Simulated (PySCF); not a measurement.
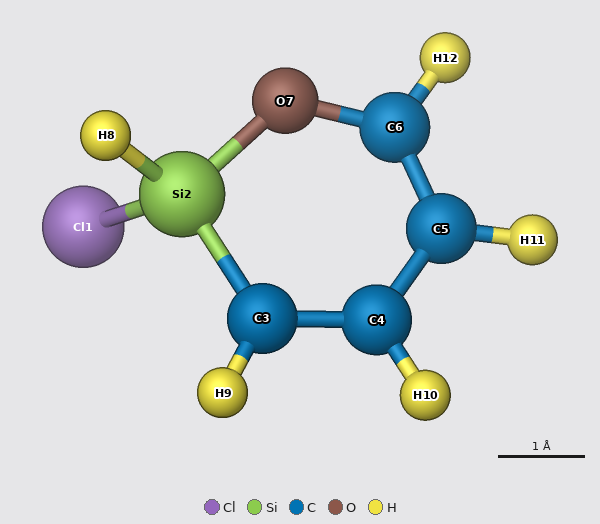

**Figure 1.** The structure as given in the input (ball-and-stick view, seen at a tilt; atoms are numbered from 1 in the order of the input). Bond lengths as drawn: Cl–Si 2.07 Å, C–C 1.35 to 1.45 Å, C–H 1.09 to 1.10 Å, C–O 1.33 Å, C–Si 1.83 Å, H–Si 1.48 Å and O–Si 1.69 Å.

# What a change does: NMR shielding calculation on C4H5ClOSi

System: C4H5ClOSi.
Method of run 1: GIAO PBE0/STO-3G NMR shielding, non-relativistic, gas phase (PySCF 2.14.0).

The geometry comes from this level: PBE0-D3(BJ)/def2-SVP. Text and figures count atoms from 1; the logs count them from 0 in places.

**Input file, run 1**
```
{"job": {"kind": "nmr", "xc": "PBE0", "basis": "STO-3G", "pop": true}, "charge": 0, "multiplicity": 1}
Cl     5.079088    -0.141296    -2.323024
Si     3.780589    -0.026007    -0.712699
C      2.692784     1.442872    -0.778212
C      1.382729     1.251990    -1.088653
C      0.755578    -0.030153    -1.318074
C      1.409512    -1.204818    -1.170239
O      2.690741    -1.317643    -0.814369
H      4.618702    -0.248871     0.487320
H      3.054953     2.462856    -0.619722
H      0.726711     2.127278    -1.167822
H     -0.298865    -0.065492    -1.594592
H      0.916372    -2.171527    -1.314040
```

The first line tells a small driver script what to run in PySCF; the rest is the geometry in Å.

Launched with:
```bash
OMP_NUM_THREADS=1 python <driver script> task.json out
```

Hardware: 1 CPU thread, shared host.

**Output (run 1)**
```
coarse grid: 11784 points
cycle   1  E = -968.5725191523  dE =  8.257e-01  |g| = 5.501e-01  |ddm| = 4.756e+00
cycle   2  E = -968.5135369711  dE =  5.898e-02  |g| = 7.830e-01  |ddm| = 1.770e+00
cycle   3  E = -968.6778825049  dE = -1.643e-01  |g| = 1.541e-01  |ddm| = 1.033e+00
cycle   4  E = -968.6853547922  dE = -7.472e-03  |g| = 5.422e-02  |ddm| = 3.014e-01
cycle   5  E = -968.6863191334  dE = -9.643e-04  |g| = 1.289e-02  |ddm| = 9.168e-02
cycle   6  E = -968.6863710545  dE = -5.192e-05  |g| = 4.703e-03  |ddm| = 2.222e-02
cycle   7  E = -968.6863780218  dE = -6.967e-06  |g| = 9.657e-04  |ddm| = 6.992e-03
final grid: 106576 points
cycle   8  E = -968.6294736238  dE = -2.450e-06  |g| = 5.201e-03  |ddm| = 1.505e-02
cycle   9  E = -968.6294612671  dE =  1.236e-05  |g| = 8.065e-03  |ddm| = 1.761e-02
cycle  10  E = -968.6294818468  dE = -2.058e-05  |g| = 1.014e-03  |ddm| = 1.171e-02
cycle  11  E = -968.6294821847  dE = -3.378e-07  |g| = 1.844e-04  |ddm| = 1.546e-03
cycle  12  E = -968.6294821949  dE = -1.019e-08  |g| = 3.353e-05  |ddm| = 2.650e-04
cycle  13  E = -968.6294821950  dE = -1.751e-10  |g| = 2.655e-05  |ddm| = 8.036e-05
converged SCF energy = -968.6294821950

GIAO shielding tensors (ppm)
atom      isotropic    diamagn.    paramagn.     s11        s22        s33       span
  0 Cl    1141.829    1126.200      15.629   1063.072   1141.408   1221.006    157.934
  1 Si     524.451     866.022    -341.571    463.379    545.056    564.917    101.538
  2 C      148.919     254.456    -105.537     57.467    158.252    231.038    173.571
  3 C      116.477     254.213    -137.736     24.698    107.462    217.272    192.574
  4 C      139.665     256.744    -117.079     54.686    144.981    219.328    164.642
  5 C      111.616     256.735    -145.118     37.988    121.879    174.982    136.994
  6 O      291.628     371.826     -80.198     83.962    299.443    491.481    407.519
  7 H       28.674      29.235      -0.561     24.130     25.799     36.094     11.964
  8 H       27.425      29.277      -1.852     24.083     28.232     29.960      5.876
  9 H       25.935      32.208      -6.273     22.936     25.746     29.123      6.187
 10 H       27.018      33.971      -6.953     24.005     27.470     29.578      5.573
 11 H       25.729      31.081      -5.352     22.577     26.399     28.212      5.635
```

The input of run 2 differs as follows (lines with − go, lines with + come):
```diff
-"basis": "STO-3G"
+"basis": "6-31G"
```

How does run 2 compare with run 1?

The total energy of run 2 is 6949.7 kcal/mol lower, which measures the change of settings and not a stability. The HOMO goes from −4.25 to −6.68 eV. The LUMO goes from 1.79 to −1.26 eV. The dipole moment goes from 2.75 to 3.39 D. Of all shieldings, the largest change is that of Cl1, by −282.2 ppm. The SCF takes 14 iterations against 13. The basis functions go from 48 to 81.

**Output (run 2)**
```
coarse grid: 11784 points
cycle   1  E = -979.6811895536  dE =  1.208e+00  |g| = 6.167e-01  |ddm| = 3.518e+00
cycle   2  E = -979.6145435136  dE =  6.665e-02  |g| = 8.755e-01  |ddm| = 1.574e+00
cycle   3  E = -979.7706590685  dE = -1.561e-01  |g| = 1.351e-01  |ddm| = 8.952e-01
cycle   4  E = -979.7748967671  dE = -4.238e-03  |g| = 3.898e-02  |ddm| = 1.936e-01
cycle   5  E = -979.7752152720  dE = -3.185e-04  |g| = 1.949e-02  |ddm| = 5.887e-02
cycle   6  E = -979.7753265512  dE = -1.113e-04  |g| = 1.487e-03  |ddm| = 2.354e-02
cycle   7  E = -979.7753270290  dE = -4.777e-07  |g| = 1.034e-03  |ddm| = 3.339e-03
final grid: 106576 points
cycle   8  E = -979.7045589933  dE = -8.174e-06  |g| = 7.790e-03  |ddm| = 1.830e-02
cycle   9  E = -979.7045375163  dE =  2.148e-05  |g| = 1.266e-02  |ddm| = 1.902e-02
cycle  10  E = -979.7045726753  dE = -3.516e-05  |g| = 1.816e-03  |ddm| = 1.299e-02
cycle  11  E = -979.7045735240  dE = -8.487e-07  |g| = 2.238e-04  |ddm| = 2.099e-03
cycle  12  E = -979.7045735362  dE = -1.226e-08  |g| = 7.966e-05  |ddm| = 3.117e-04
cycle  13  E = -979.7045735380  dE = -1.740e-09  |g| = 3.032e-05  |ddm| = 1.296e-04
cycle  14  E = -979.7045735382  dE = -2.387e-10  |g| = 9.432e-06  |ddm| = 3.863e-05
converged SCF energy = -979.7045735382

GIAO shielding tensors (ppm)
atom      isotropic    diamagn.    paramagn.     s11        s22        s33       span
  0 Cl     859.602    1145.164    -285.562    682.902    911.162    984.741    301.839
  1 Si     413.903     878.141    -464.237    370.136    427.848    443.726     73.590
  2 C       94.711     262.325    -167.614     -2.191    101.749    184.575    186.765
  3 C       58.559     254.353    -195.794    -55.135     44.769    186.043    241.179
  4 C       96.128     257.787    -161.660     -3.382    112.461    179.304    182.686
  5 C       52.287     252.240    -199.953    -40.413     64.850    132.423    172.837
  6 O      181.464     400.407    -218.943     70.375    105.385    368.632    298.257
  7 H       26.471      28.010      -1.539     22.272     23.982     33.159     10.887
  8 H       26.827      28.781      -1.955     24.474     27.688     28.318      3.844
  9 H       25.316      30.318      -5.002     23.264     24.544     28.140      4.876
 10 H       27.058      31.988      -4.930     25.307     27.555     28.312      3.005
 11 H       25.106      29.253      -4.147     21.299     26.586     27.432      6.133
```

**The two runs side by side**

```tsv
quantity	run 1	run 2
outcome	converged	converged
total energy (hartree)	−968.629482	−979.704574
HOMO (eV)	−4.25	−6.68
LUMO (eV)	1.79	−1.26
dipole moment (D)	2.75	3.39
shielding of Cl1 (ppm)	1141.8	859.6
shielding of Si2 (ppm)	524.5	413.9
shielding of C3 (ppm)	148.9	94.7
shielding of C4 (ppm)	116.5	58.6
shielding of C5 (ppm)	139.7	96.1
shielding of C6 (ppm)	111.6	52.3
shielding of O7 (ppm)	291.6	181.5
SCF iterations	13	14
basis functions	48	81
wall time (shared host)	4.6 s	9.3 s
```

Hardware used for the timed runs behind this: one thread of Arm Neoverse V1. The machines were shared with other jobs.
